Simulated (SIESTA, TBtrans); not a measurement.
## Green-function transport: 1,4-benzenediamine between adatoms on two Cu(111) faces, 3 x 3 cell

Which level of theory is enough for the transmission of 1,4-benzenediamine between adatoms on two Cu(111) faces, 3 x 3 cell? The current runs along the third cell vector; the first and last atoms are layers of the leads.

Calculated with SIESTA 5.4.2 and TBtrans 5.4.2; PBE, numerical atomic orbitals (DZP), PseudoDojo norm-conserving files converted to PSML; other levels are named step by step, in the first sound run; inputs show where later runs differ.

In doubt: a PseudoDojo file used here is known to give poor structures and forces, which bears on pressures, cells, forces and phonons.

**1. The starting structure**

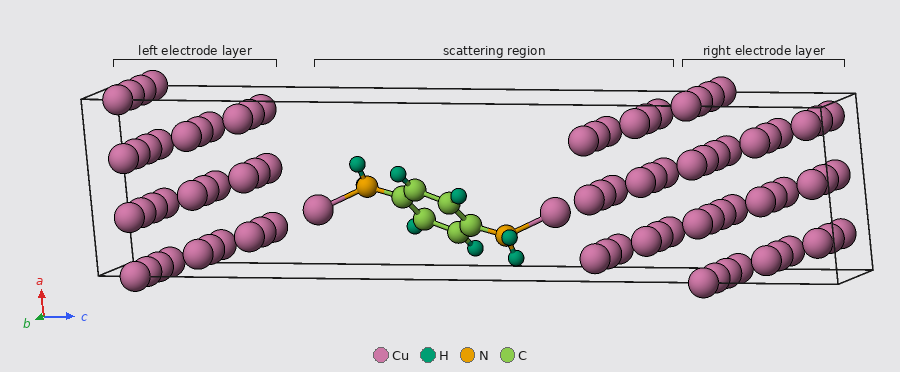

The cell as given, from the side, with the c axis across the page (copper pink, hydrogen teal, nitrogen orange, carbon green). Some periodic images of atoms are drawn too.

The cell holds 90 atoms: 74 Cu, 8 H, 2 N and 6 C. Cell: a = 7.722 Å, b = 7.722 Å, c = 27.218 Å, α = 90.0°, β = 90.0°, γ = 60.0°. Regions: left electrode layer, 27 atoms (27 Cu); scattering region, 36 atoms (20 Cu, 8 H, 2 N and 6 C); right electrode layer, 27 atoms (27 Cu). The structure's axis is c.

Structure file:

```xyz
90
Lattice="7.7216 0.0000 0.0000 3.8608 6.6871 0.0000 0.0000 0.0000 27.2179" Properties=species:S:1:pos:R:3 pbc="T T T"
Cu    0.0000    0.0000    1.0508
Cu    1.2869    2.2290    1.0508
Cu    2.5739    4.4581    1.0508
Cu    2.5739    0.0000    1.0508
Cu    3.8608    2.2290    1.0508
Cu    5.1477    4.4581    1.0508
Cu    5.1477    0.0000    1.0508
Cu    6.4347    2.2290    1.0508
Cu    7.7216    4.4581    1.0508
Cu    1.2869    0.7430    3.1523
Cu    2.5739    2.9720    3.1523
Cu    3.8608    5.2011    3.1523
Cu    3.8608    0.7430    3.1523
Cu    5.1477    2.9720    3.1523
Cu    6.4347    5.2011    3.1523
Cu    6.4347    0.7430    3.1523
Cu    7.7216    2.9720    3.1523
Cu    9.0085    5.2011    3.1523
Cu    2.5739    1.4860    5.2539
Cu    3.8608    3.7151    5.2539
Cu    5.1477    5.9441    5.2539
Cu    5.1477    1.4860    5.2539
Cu    6.4347    3.7151    5.2539
Cu    7.7216    5.9441    5.2539
Cu    7.7216    1.4860    5.2539
Cu    9.0085    3.7151    5.2539
Cu   10.2955    5.9441    5.2539
Cu    3.8608    2.2290    7.1453
H     3.8542    0.5545    8.5882
H     5.3143    1.3976    8.5882
N     4.3386    1.4014    8.8680
C     4.1394    1.7465   10.2092
H     5.9369    2.9308   10.3590
H     2.2151    0.7819   10.3590
C     5.0270    2.6069   10.8561
C     2.9505    1.4080   10.8561
C     4.7711    3.0501   12.1587
C     2.6946    1.8512   12.1587
H     5.5065    3.6762   12.6559
H     1.7847    1.5273   12.6559
C     3.5822    2.7116   12.8056
N     3.3830    3.0567   14.1469
H     3.8674    3.9036   14.4266
H     2.4073    3.0605   14.4266
Cu    3.8608    2.2290   15.8695
Cu    1.2869    0.7430   17.7609
Cu    2.5739    2.9720   17.7609
Cu    3.8608    5.2011   17.7609
Cu    3.8608    0.7430   17.7609
Cu    5.1477    2.9720   17.7609
Cu    6.4347    5.2011   17.7609
Cu    6.4347    0.7430   17.7609
Cu    7.7216    2.9720   17.7609
Cu    9.0085    5.2011   17.7609
Cu    2.5739    1.4860   19.8625
Cu    3.8608    3.7151   19.8625
Cu    5.1477    5.9441   19.8625
Cu    5.1477    1.4860   19.8625
Cu    6.4347    3.7151   19.8625
Cu    7.7216    5.9441   19.8625
Cu    7.7216    1.4860   19.8625
Cu    9.0085    3.7151   19.8625
Cu   10.2955    5.9441   19.8625
Cu    0.0000    0.0000   21.9641
Cu    1.2869    2.2290   21.9641
Cu    2.5739    4.4581   21.9641
Cu    2.5739    0.0000   21.9641
Cu    3.8608    2.2290   21.9641
Cu    5.1477    4.4581   21.9641
Cu    5.1477    0.0000   21.9641
Cu    6.4347    2.2290   21.9641
Cu    7.7216    4.4581   21.9641
Cu    1.2869    0.7430   24.0656
Cu    2.5739    2.9720   24.0656
Cu    3.8608    5.2011   24.0656
Cu    3.8608    0.7430   24.0656
Cu    5.1477    2.9720   24.0656
Cu    6.4347    5.2011   24.0656
Cu    6.4347    0.7430   24.0656
Cu    7.7216    2.9720   24.0656
Cu    9.0085    5.2011   24.0656
Cu    2.5739    1.4860   26.1672
Cu    3.8608    3.7151   26.1672
Cu    5.1477    5.9441   26.1672
Cu    5.1477    1.4860   26.1672
Cu    6.4347    3.7151   26.1672
Cu    7.7216    5.9441   26.1672
Cu    7.7216    1.4860   26.1672
Cu    9.0085    3.7151   26.1672
Cu   10.2955    5.9441   26.1672
```

**2. One principal layer of the lead**

The half-infinite leads enter through self-energies, which come from the Hamiltonian of one bulk principal layer. This run also gives the lead's Fermi level, to which the junction is matched.

ELEC.fdf reads:

```
SystemLabel ELEC
NumberOfAtoms 27
NumberOfSpecies 4
%block ChemicalSpeciesLabel
  1 29 Cu
  2 1 H
  3 7 N
  4 6 C
%endblock ChemicalSpeciesLabel
LatticeConstant 1.0 Ang
%block LatticeVectors
  7.721606 0.000000 0.000000
  3.860803 6.687107 0.000000
  0.000000 0.000000 6.304665
%endblock LatticeVectors
AtomicCoordinatesFormat Ang
%block AtomicCoordinatesAndAtomicSpecies
  0.000000 0.000000 1.050777 1
  1.286934 2.229036 1.050777 1
  2.573869 4.458071 1.050777 1
  2.573869 0.000000 1.050777 1
  3.860803 2.229036 1.050777 1
  5.147737 4.458071 1.050777 1
  5.147737 0.000000 1.050777 1
  6.434672 2.229036 1.050777 1
  7.721606 4.458071 1.050777 1
  1.286934 0.743012 3.152332 1
  2.573869 2.972048 3.152332 1
  3.860803 5.201083 3.152332 1
  3.860803 0.743012 3.152332 1
  5.147737 2.972048 3.152332 1
  6.434672 5.201083 3.152332 1
  6.434672 0.743012 3.152332 1
  7.721606 2.972048 3.152332 1
  9.008540 5.201083 3.152332 1
  2.573869 1.486024 5.253887 1
  3.860803 3.715059 5.253887 1
  5.147737 5.944095 5.253887 1
  5.147737 1.486024 5.253887 1
  6.434672 3.715059 5.253887 1
  7.721606 5.944095 5.253887 1
  7.721606 1.486024 5.253887 1
  9.008540 3.715059 5.253887 1
  10.295475 5.944095 5.253887 1
%endblock AtomicCoordinatesAndAtomicSpecies
XC.Functional GGA
XC.Authors PBE
PAO.BasisSize DZP
PAO.EnergyShift 0.01 Ry
PAO.SplitNorm 0.15
Mesh.Cutoff 300 Ry
ElectronicTemperature 300 K
Spin non-polarized
MaxSCFIterations 200
SCF.MustConverge true
SCF.DM.Tolerance 0.0001
SCF.H.Tolerance 0.001 eV
SCF.Mixer.Method Pulay
SCF.Mixer.Weight 0.05
SCF.Mixer.History 10
WriteMullikenPop 1
%block kgrid.MonkhorstPack
  4 0 0 0.0
  0 4 0 0.0
  0 0 16 0.0
%endblock kgrid.MonkhorstPack
Diag.ParallelOverK true
TS.HS.Save true
TS.DE.Save true
```

Launch:

```
OMP_NUM_THREADS=1 mpirun -n 4 siesta ELEC.fdf > dzp.lead.out
```

What it wrote:

```text
[set-up: chosen lines alone; mixer, timer, moment and ruler lines and repeats of a warning are left out throughout]
                           *  WELCOME TO SIESTA  *
reinit: Reading from file ELEC.fdf
reinit: System Label: ELEC
Semicore shell(s) with  8 electrons included in the valence for Cu
%block PAO.Basis                 # Define Basis set
# WARNING: This information might be incomplete!
Cu                    5                    # Species label, number of l-shells
 n=3   0   1                         # n, l, Nzeta
   2.152
   1.000
 n=4   0   2                         # n, l, Nzeta
   6.292      4.520
   1.000      1.000
 n=3   1   1                         # n, l, Nzeta
   2.384
   1.000
 n=4   1   1                         # n, l, Nzeta
   6.292
   1.000
 n=3   2   2                         # n, l, Nzeta
   4.057      2.474
   1.000      1.000
H                     1                    # Species label, number of l-shells
 n=1   0   2 P   1                   # n, l, Nzeta, Polarization, NzetaPol
   5.233      3.529
   1.000      1.000
N                     2                    # Species label, number of l-shells
 n=2   0   2                         # n, l, Nzeta
   3.944      2.617
   1.000      1.000
 n=2   1   2 P   1                   # n, l, Nzeta, Polarization, NzetaPol
   4.781      3.167
   1.000      1.000
C                     2                    # Species label, number of l-shells
 n=2   0   2                         # n, l, Nzeta
   4.484      3.048
   1.000      1.000
 n=2   1   2 P   1                   # n, l, Nzeta, Polarization, NzetaPol
   5.436      3.692
   1.000      1.000
%endblock PAO.Basis
siesta: System type = bulk
initatomlists: Number of atoms, orbitals, and projectors:     27   513   486
redata: Spin configuration                          = none
redata: Mesh Cutoff                                 =   300.0000 Ry
redata: Max. number of SCF Iter                     =      200
Total number of electrons:   513.000000
siesta: k-grid: Number of k-points = 140
Attempting to read DM from file... Failed...
InitMesh: MESH = 72 x 72 x 72 = 373248
InitMesh: Mesh cutoff (required, used) =   300.000   320.398 Ry
[...]
iscf     Eharris(eV)        E_KS(eV)     FreeEng(eV)     dDmax    Ef(eV) dHmax(eV)
   scf:    1  -138097.596941  -138900.557058  -138900.611467  1.852596  3.743502 26.734307
   scf:    2  -139117.414336  -139012.475508  -139012.527224  0.359221  2.909477 22.424746
   scf:    3  -139348.204250  -139274.915076  -139274.934404  1.246425 -0.859906  0.224194
   scf:    4  -139275.069555  -139275.024832  -139275.043265  0.023327 -0.825812  0.265078
   scf:    5  -139274.941734  -139275.000811  -139275.018531  0.070720 -0.988220  0.272643
   scf:    6  -139275.061030  -139275.047313  -139275.065301  0.022509 -0.998313  0.023068
   scf:    7  -139275.047722  -139275.047519  -139275.065457  0.005842 -1.021365  0.006339
mix: Pulay -- inversion failed, > SVD [rank/size] 4 / 6
   scf:    8  -139275.047542  -139275.047533  -139275.065466  0.000221 -1.021100  0.002959
   scf:    9  -139275.047533  -139275.047533  -139275.065466  0.000015 -1.020969  0.002569
   scf:   10  -139275.047533  -139275.047533  -139275.065466  0.000028 -1.020854  0.002391
   scf:   11  -139275.047533  -139275.047533  -139275.065467  0.000028 -1.020746  0.002237
   scf:   12  -139275.047530  -139275.047531  -139275.065468  0.000388 -1.019161  0.000263
   scf:   13  -139275.047531  -139275.047531  -139275.065468  0.000005 -1.019156  0.000182
SCF Convergence by DM+H criterion
max |DM_out - DM_in|         :     0.0000047698
max |H_out - H_in|      (eV) :     0.0001822325
SCF cycle converged after 13 iterations
[...]
siesta: E_KS(eV) =          -139275.0475
[...]
Max    0.000018    constrained
[...]
siesta: Final energy (eV):
siesta:  Band Struct. =  -18849.637767
siesta:       Kinetic =   63857.621422
siesta:       Hartree =   41863.535771
siesta:         Edftu =       0.000000
siesta:       Eso     =       0.000000
siesta:    Ext. field =       0.000000
siesta:         Exch. =  -16262.166530
siesta:         Corr. =    -862.447246
siesta:     Bulk bias =       0.000000
siesta:   Exch.-corr. =  -17124.613776
siesta:  Ion-electron = -148726.445935
siesta:       Ion-ion =  -79145.145013
siesta:       Ekinion =       0.000000
siesta: D3 dispersion =       0.000000
siesta:         Total = -139275.047531
siesta:         Fermi =      -1.019156
[...]
WARNING: BASIS_ENTHALPY and BASIS_HARRIS_ENTHALPY files are deprecated. They will be removed in future releases.
[...]
Mulliken Atomic Populations:
Atom #   charge [q] valence [e]  Species
     1    -0.000000   19.000000  Cu
     2    -0.000000   19.000000  Cu
     3    -0.000000   19.000000  Cu
     4     0.000000   19.000000  Cu
     5     0.000000   19.000000  Cu
     6    -0.000000   19.000000  Cu
     7     0.000000   19.000000  Cu
     8    -0.000000   19.000000  Cu
     9    -0.000000   19.000000  Cu
    10     0.000000   19.000000  Cu
    11    -0.000000   19.000000  Cu
    12    -0.000000   19.000000  Cu
    13     0.000000   19.000000  Cu
    14    -0.000000   19.000000  Cu
    15    -0.000000   19.000000  Cu
    16     0.000000   19.000000  Cu
    17     0.000000   19.000000  Cu
    18    -0.000000   19.000000  Cu
    19    -0.000000   19.000000  Cu
    20     0.000000   19.000000  Cu
    21     0.000000   19.000000  Cu
    22    -0.000000   19.000000  Cu
    23    -0.000000   19.000000  Cu
    24     0.000000   19.000000  Cu
    25    -0.000000   19.000000  Cu
    26    -0.000000   19.000000  Cu
    27     0.000000   19.000000  Cu
--------------------
 Total     0.000000
[...]
Job completed
Job completed
```

Run time: 4.2 min. Hardware: 4 MPI ranks of Arm Neoverse V1, shared host; peak memory 1.1 GiB.

Numbers from this step:

```
free energy                                    : -139275.0655 eV
Fermi energy                                   : -1.019 eV
orbitals                                       : 513
largest coupling past the next principal layer : 0 eV
```

SIESTA lists orbital radii in bohr. The longest on the lead's atoms, 6.29 bohr, is 3.33 Å, so two such orbitals overlap up to 6.66 Å; the nearest atoms of layers two apart are 8.54 Å apart. The projectors of the pseudopotentials let the Hamiltonian reach a little farther than the overlap.

The open system couples each principal layer to its neighbours alone. The stored Hamiltonian has no element past the next layer.

(Continued in part 2 of 3.)

[Logs are printed without paths, hosts, clocks, repeated set-up lines and the standing remarks that a program may print on its own settings, such as how far it seeks lower states.]

[Hosts, paths, dates, database ids (printed as entryN), source tags and the programs' standing remarks are cut or masked in the printed files.]

[The hand estimate by Mott's formula is printed only where it lies within 25 % of the full integral.]
